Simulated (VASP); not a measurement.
## HfN (Fm-3m): a series in biaxial strain in the (111) plane

Wanted: the elastic response of HfN to biaxial strain in the (111) plane, with a fit that predicts a row left out.

Method: PBEsol; plane waves and PAW (Hf_sv_GW, N); cell typed or built by script, in the first sound run; inputs show where later runs differ, in VASP 6.6.1.

**1. The starting structure**

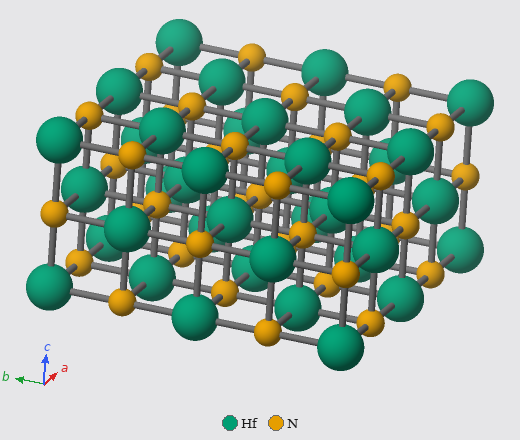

The starting structure, seen from a free direction (hafnium teal, nitrogen orange). 2×2×1 cells are drawn. This picture shows the conventional cell, with its axes. Some periodic images of atoms are drawn too.

As a file:

```
Hf N
1.0
     0.00000    2.26000    2.26000
     2.26000    0.00000    2.26000
     2.26000    2.26000    0.00000
Hf N
1 1
Direct
  0.00000 0.00000 0.00000
  0.50000 0.50000 0.50000
```

**2. Relax the crystal, PBEsol**

The series starts from the cell that this level prefers, so that zero strain is near zero stress.

This step took 2 runs in a row; the last is shown.

Level: PBEsol; plane waves and PAW (Hf_sv_GW, N); cell typed or built by script.

INCAR

```
SYSTEM = HfN
PREC = Accurate
ENCUT = 600
EDIFF = 1E-07
NELM = 120
ISMEAR = 1
SIGMA = 0.15
LREAL = .FALSE.
ALGO = Normal
GGA = PS
NBANDS = 14
LASPH = .TRUE.
LORBIT = 11
LWAVE = .FALSE.
LCHARG = .FALSE.
KPAR = 8
IBRION = 2
NSW = 40
ISIF = 3
EDIFFG = -0.005
POTIM = 0.4
```

POSCAR

```
HfN
1.0
    0.0000000000      2.2511337631      2.2511337631
    2.2511337631      0.0000000000      2.2511337631
    2.2511337631      2.2511337631      0.0000000000
Hf N
1 1
Direct
    0.0000000000      0.0000000000      0.0000000000
    0.5000000000      0.5000000000      0.5000000000
```

KPOINTS

```
Automatic mesh
0
Gamma
19 19 19
0 0 0
```

Potentials, in the order of the species: Hf_sv_GW and N (PBE family, release 64).

Run with:

```sh
> mpirun -np 8 vasp_std
```

Output:

```text
[banner, memory and clock lines left out]
running    8 mpi-ranks, on    1 nodes
[...]
|                                                                             |
|           W    W    AA    RRRRR   N    N  II  N    N   GGGG   !!!           |
|           W    W   A  A   R    R  NN   N  II  NN   N  G    G  !!!           |
|           W    W  A    A  R    R  N N  N  II  N N  N  G       !!!           |
|           W WW W  AAAAAA  RRRRR   N  N N  II  N  N N  G  GGG   !            |
|           WW  WW  A    A  R   R   N   NN  II  N   NN  G    G                |
|           W    W  A    A  R    R  N    N  II  N    N   GGGG   !!!           |
|                                                                             |
|     For optimal performance we recommend to set                             |
|       NCORE = 2 up to number-of-cores-per-socket                            |
|     NCORE specifies how many cores store one orbital (NPAR=cpu/NCORE).      |
|     This setting can greatly improve the performance of VASP for DFT.       |
[...]
|     You enforced a specific xc type in the INCAR file but a different       |
|     [... a line on the potential file left out ...]
|     I HOPE YOU KNOW WHAT YOU ARE DOING!                                     |
|                                                                             |

 LDA part: xc-table for (Slater+PW92), standard interpolation
 POSCAR, INCAR and KPOINTS ok, starting setup
[...]
entering main loop
       N       E                     dE             d eps       ncg     rms          rms(c)
DAV:   1     0.101925095367E+03    0.10193E+03   -0.10368E+04  6160   0.132E+03
DAV:   2    -0.249554732307E+02   -0.12688E+03   -0.11851E+03  8430   0.320E+02
DAV:   3    -0.295032725991E+02   -0.45478E+01   -0.45111E+01  7480   0.634E+01
DAV:   4    -0.295183506845E+02   -0.15078E-01   -0.15074E-01  7048   0.413E+00
[...]
DAV:  13    -0.257565045956E+02    0.34396E-06   -0.67342E-06  7684   0.218E-02    0.225E-02
DAV:  14    -0.257565037428E+02    0.85274E-06   -0.17187E-06  7276   0.118E-02    0.124E-02
DAV:  15    -0.257565037436E+02   -0.75556E-09   -0.82054E-08  3344   0.260E-03
   1 F= -.25756504E+02 E0= -.25756683E+02  d E =-.257565E+02
[...]
reached required accuracy - stopping structural energy minimisation
```

Wall time 11 s (8 MPI ranks of Intel Xeon 6975P-C (Granite Rapids), shared host); peak memory 2 GiB; 82 s of CPU time.

Lines that name or quote the potential files are left out of all logs, and their timing lines are given in words.

From OUTCAR (step 2):

```text
  Total       -0.0012375     -0.0012375     -0.0012375      0.0000000     -0.0000000      0.0000000
  in kB       -0.0869026     -0.0869026     -0.0869026      0.0000000     -0.0000000      0.0000000
  external PRESSURE =      -0.0869026 kB  Pullay stress =       0.0000000 kB

 POSITION                                       TOTAL-FORCE (eV/Angst)
 -----------------------------------------------------------------------------------
      0.00000      0.00000      0.00000         0.000000      0.000000      0.000000
      2.25113      2.25113      2.25113         0.000000     -0.000000     -0.000000
 -----------------------------------------------------------------------------------
    total drift:                                0.000000      0.000000      0.000000

  FREE ENERGIE OF THE ION-ELECTRON SYSTEM (eV)
  ---------------------------------------------------
  free  energy   TOTEN  =       -25.7565037436 eV

  energy  without entropy=      -25.7570402839  energy(sigma->0) =      -25.75668259

 reached required accuracy - stopping structural energy minimisation

[... 3 further parts left out ...]
[key lines of the parts left out:]
E-fermi :  12.1055
```

This run gave:

| Property | Result |
| --- | --- |
| energy(sigma→0) of the program | -25.7567 eV |
| stress, compression positive | -0.01 along [111], -0.01 across it (mean), GPa |
| volume | 22.816 Å³ |
| ionic steps | 1 |

**3. Strain along the normal, PBEsol**

One member in full: the plane is strained by -0.5 %, and the strain along the normal is moved by secant steps until the normal stress is under 0.012 GPa or five steps are spent; the atoms relax at each step.

This step took 3 runs, each at a new trial strain with the atoms of the one before; the last is shown.

Level: PBEsol; plane waves and PAW (Hf_sv_GW, N); cell typed or built by script.

INCAR: that of step 2 with these lines changed.

```diff
@@ -15,7 +15,7 @@
 LCHARG = .FALSE.
-KPAR = 8
-IBRION = 2
-NSW = 40
-ISIF = 3
-EDIFFG = -0.005
-POTIM = 0.4
+KPAR = 2
+IBRION = 1
+NSW = 25
+ISIF = 2
+EDIFFG = -0.004
+POTIM = 0.3
```

POSCAR

```
HfN
1.0
    0.0142735840      2.2541516790      2.2541516790
    2.2541516790      0.0142735840      2.2541516790
    2.2541516790      2.2541516790      0.0142735840
Hf N
1 1
Direct
    0.0000000000      0.0000000000      0.0000000000
    0.5000000000      0.5000000000      0.5000000000
```

KPOINTS is that of step 2.

Run with:

```sh
> mpirun -np 2 vasp_std
```

Output:

```text
[banner, memory and clock lines left out]
running    2 mpi-ranks, on    1 nodes
[...]
[... a notice as in an earlier step ...]

 LDA part: xc-table for (Slater+PW92), standard interpolation
 POSCAR, INCAR and KPOINTS ok, starting setup
[...]
entering main loop
       N       E                     dE             d eps       ncg     rms          rms(c)
DAV:   1     0.100607498770E+03    0.10061E+03   -0.10364E+04 18768   0.132E+03
DAV:   2    -0.250210593346E+02   -0.12563E+03   -0.11796E+03 25414   0.321E+02
DAV:   3    -0.294971798706E+02   -0.44761E+01   -0.44378E+01 23164   0.628E+01
DAV:   4    -0.295119698681E+02   -0.14790E-01   -0.14779E-01 21016   0.411E+00
[...]
DAV:  13    -0.257545680658E+02    0.56021E-06   -0.69146E-06 23668   0.219E-02    0.231E-02
DAV:  14    -0.257545672226E+02    0.84323E-06   -0.16637E-06 22462   0.117E-02    0.115E-02
DAV:  15    -0.257545672215E+02    0.11019E-08   -0.77273E-08 10070   0.254E-03
   1 F= -.25754567E+02 E0= -.25754763E+02  d E =-.257546E+02
 BRION: g(F)=  0.128E-59 g(S)=  0.000E+00
 reached required accuracy - stopping structural energy minimisation
```

It took 69 s on 2 MPI ranks; peak memory 0.81 GiB.

From OUTCAR (step 3):

```text
  Total        0.2311712      0.2311712      0.2311712     -0.1155911     -0.1155911     -0.1155911
  in kB       16.3233593     16.3233593     16.3233593     -8.1620668     -8.1620668     -8.1620668
  external PRESSURE =      16.3233593 kB  Pullay stress =       0.0000000 kB

 POSITION                                       TOTAL-FORCE (eV/Angst)
 -----------------------------------------------------------------------------------
      0.00000      0.00000      0.00000         0.000000     -0.000000     -0.000000
      2.26129      2.26129      2.26129         0.000000      0.000000      0.000000
 -----------------------------------------------------------------------------------
    total drift:                                0.000000      0.000000      0.000000

  FREE ENERGIE OF THE ION-ELECTRON SYSTEM (eV)
  ---------------------------------------------------
  free  energy   TOTEN  =       -25.7545672215 eV

  energy  without entropy=      -25.7551559238  energy(sigma->0) =      -25.75476346

[... 1 part as in an earlier step ...]

[... 3 further parts left out ...]
[key lines of the parts left out:]
E-fermi :  12.1783
```

Read from the output:

* energy(sigma→0) of the program: -25.7548 eV
* stress, compression positive: 0.00 along [111], 2.45 across it (mean), GPa
* ionic steps: 1

**4. All members**

The other members went through these steps as far as the tables show, with the same cutoff and, step by step, the same mesh; 24 runs are not shown. The session took 1.0 core hours (wall time by ranks) on a shared machine.

```csv
in-plane strain (%),strain along the normal (%),"in-plane stress, tension positive (GPa)",energy above the unstrained row (meV/atom)
-2.000,1.836,-10.319,14.936
-1.500,1.356,-7.677,8.390
-1.000,0.898,?,?
-0.500,0.451,-2.449,0.960
0,0.000,0.009,0.000
0.500,-0.449,2.389,0.730
1.000,-0.876,4.767,3.146
1.500,-1.288,7.112,7.275
2.000,-1.690,9.411,13.081
```

**5. Stress from the known rows**

A least-squares parabola through the 8 rows shown, with e the strain in %: stress = − 0.1138 e² + 4.925 e − 0.01141 (GPa), r.m.s. residual 0.029 GPa.

At e = -1 this predicts -5.050 GPa.

**6. Checking the prediction**

The calculation gives -5.033 GPa, so the prediction is 0.017 GPa too low, within twice the residual of the fit.

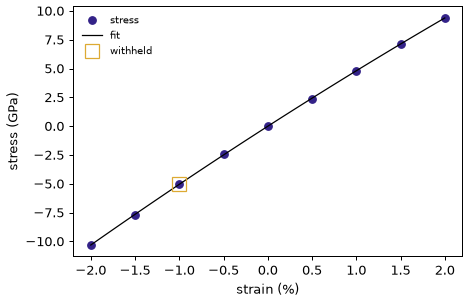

The rows, the fit and the withheld row.

Slopes at zero strain, from cubics through all rows: strain ratio -0.889, stress over strain 489 GPa.

**7. What came out**

```json
{
 "error of the predicted stress": "-0.017 GPa",
 "ratio of normal to in-plane strain": "-0.889",
 "biaxial modulus": "489 GPa"
}
```

**Reading.** As a check, the curvature of the energy gives 485 GPa for the same modulus (energy per volume = M × strain²), 1 % from the slope of the stress. The energy also has a linear term worth 0.16 GPa that the stress column lacks, a mark of the finite basis or of the smearing. These are static values: temperature and zero-point motion are left out. In a metal the slopes also depend on mesh and smearing, which were held through the series.

[Lines on the potential files, build, host, timing and source positions are cut from VASP's logs without a mark.]

[Logs are printed without paths, hosts, clocks, repeated set-up lines and the standing remarks that a program may print on its own settings, such as how far it seeks lower states.]

[Hosts, paths, dates, database ids (printed as entryN), source tags and the programs' standing remarks are cut or masked in the printed files.]

[In band tables of VASP the shares of atoms and orbitals are scaled to a sum of 1 inside the atoms' spheres.]
